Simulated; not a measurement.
# ClFH4W: molecular dynamics

Aim: follow the molecule's vibrations and see whether its bonds hold. The start is relaxed first. Runs: 250 steps of 0.5 fs under a Langevin thermostat at 200 K; 250 steps of 0.25 fs at constant energy, with velocities drawn for 700 K.

Method: RKS r2SCAN/def2-SVP.

## Step 1: The system as given

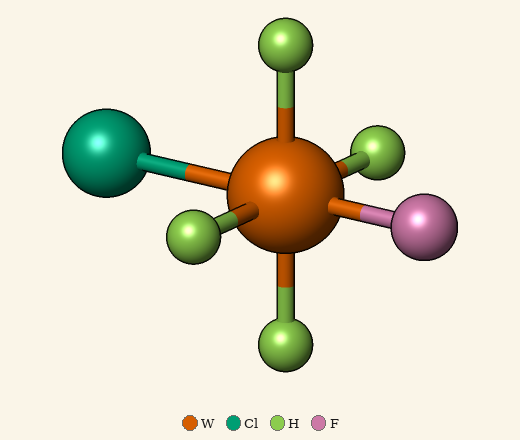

The starting structure, seen from a free direction (tungsten orange, chlorine teal, hydrogen green, fluorine pink).

Coordinates:

```xyz
7

W     0.0000    0.0000    0.0000
Cl    0.0000    0.0000    2.3900
H     1.7200    0.0000    0.0000
H     0.0000    1.7200    0.0000
H    -1.7200    0.0000    0.0000
H     0.0000   -1.7200    0.0000
F     0.0000    0.0000   -1.8500
```

## Step 2: Relaxing the start

Input file input.yaml:

```yaml
crystal:
  periodic: [false, false, false]
  atoms:
    - { symbol: W, position_ang: [0.0, 0.0, 0.0] }
    - { symbol: Cl, position_ang: [0.0, 0.0, 2.39] }
    - { symbol: H, position_ang: [1.72, 0.0, 0.0] }
    - { symbol: H, position_ang: [0.0, 1.72, 0.0] }
    - { symbol: H, position_ang: [-1.72, 0.0, 0.0] }
    - { symbol: H, position_ang: [0.0, -1.72, 0.0] }
    - { symbol: F, position_ang: [0.0, 0.0, -1.85] }
basis:
  gaussian: { orbitals: def2-SVP }
hamiltonian:
  xc: r2scan
relax:
  f_tol: 0.02
  max_steps: 40
```

The run is started by

```
$ dft run input.yaml --threads 2 --pin off --max-ram 3072MiB --backend cpu --events-out ev --progress --plain --runs-dir out
```

Log (excerpt; [...] marks lines left out):

```text
Warning: RAYON_NUM_THREADS=2 ignored (pool sized by the plan → 2); use --threads N
[...]
Functional definition: r2SCAN
[...]
882 factors; their error is unknown
[...]
mean field -17119.02988779 eV, -629.1127446810 hartree, gradient 3.7e-5 eV, S^2 0.000000; 12 other end points of the search recorded, 0 dependent functions left out
[...]
reference -17119.02990635 eV, -629.1127453632 hartree; 22, 22 occupied and 62, 62 virtual orbitals, 882 factors
WARN: the results are in doubt because the forces break the atoms' symmetry
relax step   1: F+E_penalty+E_count = -17119.02988779 eV  Δ(F+E_penalty+E_count) = +0.000e0 eV  max|allowed force component| = 3.658e0 eV/Å  Δτ_max = 0.0000 Å  (426 SCF iters, accepted)
[...]
relax step   5: F+E_penalty+E_count = -17122.96703746 eV  Δ(F+E_penalty+E_count) = -3.665e-1 eV  max|allowed force component| = 4.850e-1 eV/Å  Δτ_max = 0.1957 Å  (38 SCF iters, accepted)
[...]
relax step   9: F+E_penalty+E_count = -17123.38227723 eV  Δ(F+E_penalty+E_count) = -1.242e-1 eV  max|allowed force component| = 1.234e0 eV/Å  Δτ_max = 0.1900 Å  (45 SCF iters, accepted)
[...]
relax step  13: F+E_penalty+E_count = -17124.04926527 eV  Δ(F+E_penalty+E_count) = -7.622e-2 eV  max|allowed force component| = 2.401e-1 eV/Å  Δτ_max = 0.1308 Å  (38 SCF iters, accepted)
[...]
relax step  15: F+E_penalty+E_count = -17124.09861610 eV  Δ(F+E_penalty+E_count) = -6.817e-3 eV  max|allowed force component| = 8.564e-2 eV/Å  Δτ_max = 0.0527 Å  (32 SCF iters, accepted)
[...]
relax step  16: F+E_penalty+E_count = -17124.10040755 eV  Δ(F+E_penalty+E_count) = -1.791e-3 eV  max|allowed force component| = 1.110e-2 eV/Å  Δτ_max = 0.0271 Å  (32 SCF iters, accepted)
882 factors; their error is unknown
mean field -17124.10040755 eV, -629.2990828451 hartree, gradient 2.8e-5 eV, S^2 0.000000; 1 other end points of the search recorded, 0 dependent functions left out
[...]
reference -17124.10042774 eV, -629.2990835874 hartree; 22, 22 occupied and 62, 62 virtual orbitals, 882 factors
Total energy: -17124.10042774 eV, -629.2990835874 hartree
Atom 0 at     0.078828     0.078828    -0.100535 Å, force    -0.003598    -0.003598     0.003830 eV/Å
Atom 1 at     1.174198     1.174198     1.667868 Å, force    -0.006314    -0.006313    -0.008099 eV/Å
Atom 2 at     0.954380    -1.102568     0.690758 Å, force     0.011104     0.000395     0.004891 eV/Å
Atom 3 at    -1.102569     0.954380     0.690758 Å, force     0.000395     0.011104     0.004891 eV/Å
Atom 4 at    -1.534661    -0.330802    -0.378519 Å, force    -0.007945    -0.001202    -0.000849 eV/Å
Atom 5 at    -0.330801    -1.534661    -0.378519 Å, force    -0.001202    -0.007945    -0.000849 eV/Å
Atom 6 at     0.760625     0.760625    -1.651810 Å, force     0.007560     0.007560    -0.003815 eV/Å
Dipole moment:    -0.166576    -0.166576    -0.222636 e Å
```

It took 1.9 min on 2 threads of Arm Neoverse N1, shared host; peak memory 0.2 GiB.

Relaxation path:

| step | energy from step 1 (eV) | largest force component (eV/Å) |
| --- | --- | --- |
| 1 | 0.0000 | 3.6582 |
| 2 | -1.9995 | 1.8408 |
| 3 | -2.8843 | 1.4925 |
| 4 | -3.5706 | 0.8242 |
| 5 | -3.9371 | 0.4850 |
| 6 | -4.1078 | 0.6036 |
| 7 | -4.1776 | 1.1874 |
| 8 | -4.2282 | 1.4775 |
| 9 | -4.3524 | 1.2342 |
| 10 | -4.4579 | 1.3683 |
| 11 | -4.7241 | 1.2823 |
| 12 | -4.9432 | 0.4602 |
| 13 | -5.0194 | 0.2401 |
| 14 | -5.0619 | 0.1555 |
| 15 | -5.0687 | 0.0856 |
| 16 | -5.0705 | 0.0111 |

Step 1 is the start.

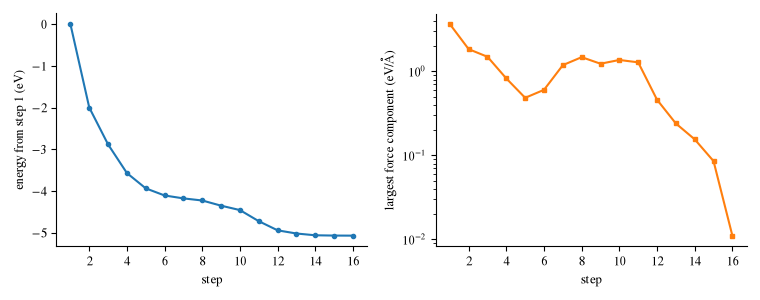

How energy and force went from step to step.

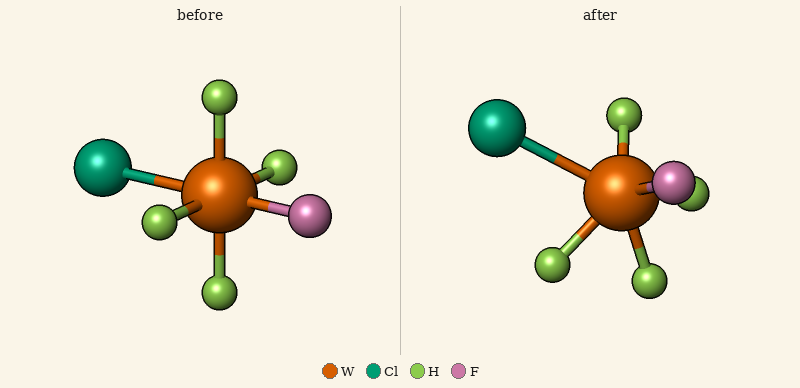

The structure before (left) and after (right), drawn at the same scale.

After: Bond lengths: W1–Cl2 2.351 Å, W1–H3 1.670 Å, W1–H4 1.670 Å, W1–H5 1.688 Å, W1–H6 1.688 Å, W1–F7 1.827 Å. Angles (14 of 15 angles, heavy atoms first): Cl2–W1–F7 106.9°, Cl2–W1–H3 74.3°, Cl2–W1–H4 74.3°, Cl2–W1–H5 133.0°, Cl2–W1–H6 133.0°, H3–W1–F7 118.1°, H4–W1–F7 118.1°, H5–W1–F7 107.9°, H6–W1–F7 107.9°, H3–W1–H4 121.2°, H3–W1–H5 114.1°, H3–W1–H6 61.9°, H4–W1–H5 61.9°, H4–W1–H6 114.1°.

## Step 3: Run 1

250 steps of 0.5 fs under a Langevin thermostat at 200 K, from the relaxed start. H is given a mass of 2.014 u.

Input file input.yaml:

```yaml
crystal:
  periodic: [false, false, false]
  atoms:
    - { symbol: W, position_ang: [0.078828, 0.078828, -0.100535] }
    - { symbol: Cl, position_ang: [1.174198, 1.174198, 1.667868] }
    - { symbol: H, position_ang: [0.95438, -1.102568, 0.690758] }
    - { symbol: H, position_ang: [-1.102569, 0.95438, 0.690758] }
    - { symbol: H, position_ang: [-1.534661, -0.330802, -0.378519] }
    - { symbol: H, position_ang: [-0.330801, -1.534661, -0.378519] }
    - { symbol: F, position_ang: [0.760625, 0.760625, -1.65181] }
basis:
  gaussian: { orbitals: def2-SVP }
hamiltonian:
  xc: r2scan
md:
  timestep: 0.5
  n_steps: 250
  ensemble: nvt_langevin
  temperature: 200.0
  initial_velocities: maxwell_boltzmann
  seed: 760152
  friction: 0.05
  masses: [{ species: H, mass: 2.014 }]
```

The run is started by

```
$ dft run input.yaml --threads 2 --pin off --max-ram 3072MiB --backend cpu --events-out ev --progress --plain --runs-dir out
```

Log (excerpt; [...] marks lines left out):

```text
Warning: RAYON_NUM_THREADS=2 ignored (pool sized by the plan → 2); use --threads N
[...]
[... 1 set-up line as earlier in the session ...]
[...]
882 factors; their error is unknown
[...]
mean field -17124.10034852 eV, -629.2990806759 hartree, gradient 4.8e-5 eV, S^2 0.000000; 0 other end points of the search recorded, 0 dependent functions left out
[...]
reference -17124.10036869 eV, -629.2990814173 hartree; 22, 22 occupied and 62, 62 virtual orbitals, 882 factors
md step     0: t =     0.00 fs  T =   171.4 K  F+E_penalty+E_count = -17124.10034852 eV  E_kin = 0.155112 eV  (31 SCF iters)
[...]
md step    30: t =    15.00 fs  T =    63.3 K  F+E_penalty+E_count = -17123.99528731 eV  E_kin = 0.057272 eV  (36 SCF iters)
[...]
md step    60: t =    30.00 fs  T =   221.7 K  F+E_penalty+E_count = -17123.99883231 eV  E_kin = 0.200572 eV  (33 SCF iters)
[...]
md step    90: t =    45.00 fs  T =   217.9 K  F+E_penalty+E_count = -17123.98505250 eV  E_kin = 0.197195 eV  (32 SCF iters)
[...]
md step   120: t =    60.00 fs  T =   184.5 K  F+E_penalty+E_count = -17123.97160718 eV  E_kin = 0.166916 eV  (33 SCF iters)
md step   121: t =    60.50 fs  T =   212.3 K  F+E_penalty+E_count = -17123.97452836 eV  E_kin = 0.192056 eV  (33 SCF iters)
md step   122: t =    61.00 fs  T =   222.9 K  F+E_penalty+E_count = -17123.97731489 eV  E_kin = 0.201669 eV  (34 SCF iters)
```

## Step 4: The log goes on: dynamics from the start

Output, continued (excerpt; [...] marks lines left out):

```text
md step   123: t =    61.50 fs  T =   211.4 K  F+E_penalty+E_count = -17123.98035999 eV  E_kin = 0.191309 eV  (34 SCF iters)
[...]
md step   155: t =    77.50 fs  T =   151.9 K  F+E_penalty+E_count = -17123.96906825 eV  E_kin = 0.137479 eV  (35 SCF iters)
[...]
md step   187: t =    93.50 fs  T =   171.7 K  F+E_penalty+E_count = -17123.99763250 eV  E_kin = 0.155329 eV  (34 SCF iters)
[...]
md step   219: t =   109.50 fs  T =   205.6 K  F+E_penalty+E_count = -17124.05894492 eV  E_kin = 0.186065 eV  (35 SCF iters)
[...]
md step   249: t =   124.50 fs  T =   191.8 K  F+E_penalty+E_count = -17123.89090653 eV  E_kin = 0.173549 eV  (35 SCF iters)
[...]
md step   250: t =   125.00 fs  T =   161.3 K  F+E_penalty+E_count = -17123.88307770 eV  E_kin = 0.145982 eV  (32 SCF iters)
Total energy: -17123.88309794 eV, -629.2910968646 hartree
Atom 0 at     0.102540     0.133782    -0.191551 Å, force    -0.174970     0.516952     2.865434 eV/Å
Atom 1 at     1.314914     1.138082     1.666503 Å, force    -0.608924    -0.333275    -0.762102 eV/Å
Atom 2 at     1.146745    -1.049496     0.445157 Å, force    -0.331014     0.416774    -0.039361 eV/Å
Atom 3 at    -1.102268     0.951574     0.681683 Å, force     0.415548    -0.136378    -0.008096 eV/Å
Atom 4 at    -1.549282    -0.411553    -0.267035 Å, force     0.701987     0.263342    -0.160600 eV/Å
Atom 5 at    -0.187046    -1.439654    -0.389593 Å, force    -0.302123    -1.266926    -0.476486 eV/Å
Atom 6 at     0.709768     0.943223    -1.664380 Å, force     0.299496     0.539510    -1.418788 eV/Å
Dipole moment:    -0.209352    -0.203648    -0.375737 e Å
```

It took 22 min on 2 threads of Arm Neoverse N1, shared host; peak memory 0.2 GiB.

## Step 5: The trajectory

One step in 13; energies are changes from step 0:

| time (fs) | T (K) | potential energy change (meV/atom) |
| --- | --- | --- |
| 0.0 | 171 | 0.0 |
| 6.5 | 136 | 8.9 |
| 13.0 | 123 | 10.7 |
| 19.5 | 162 | 11.0 |
| 26.0 | 155 | 23.2 |
| 32.5 | 144 | 17.2 |
| 39.0 | 205 | 23.2 |
| 45.5 | 218 | 16.7 |
| 52.0 | 231 | 10.3 |
| 58.5 | 156 | 18.9 |
| 65.0 | 308 | 20.6 |
| 71.5 | 198 | 21.9 |
| 78.0 | 165 | 18.4 |
| 84.5 | 176 | 19.4 |
| 91.0 | 155 | 19.4 |
| 97.5 | 153 | 12.2 |
| 104.0 | 230 | 5.7 |
| 110.5 | 174 | 6.5 |
| 117.0 | 159 | 11.7 |
| 123.5 | 207 | 26.7 |
| 125.0 | 161 | 31.0 |

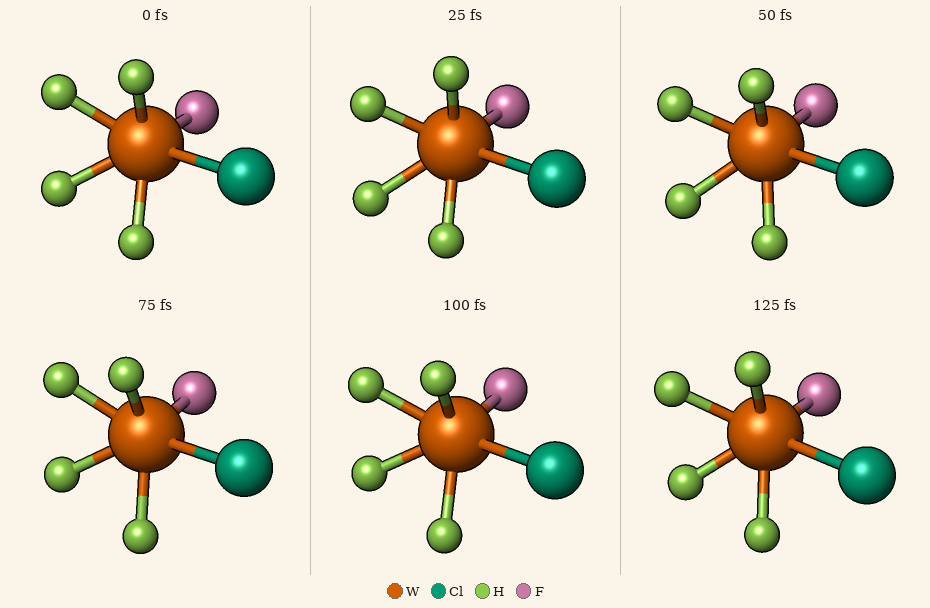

The system at six times, viewed from a free direction. Sticks join atoms within a bonding distance in each frame.

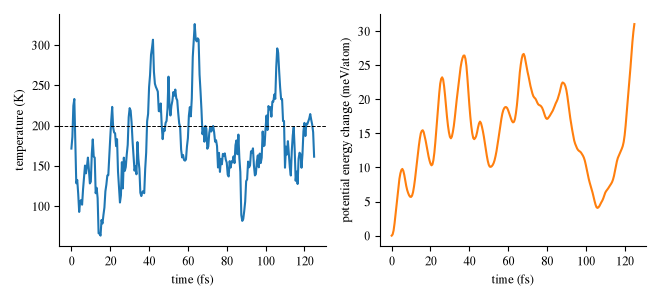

Time series of the run, each on its own scale. The dashed line is the set temperature.

(Continued in part 2 of 2.)
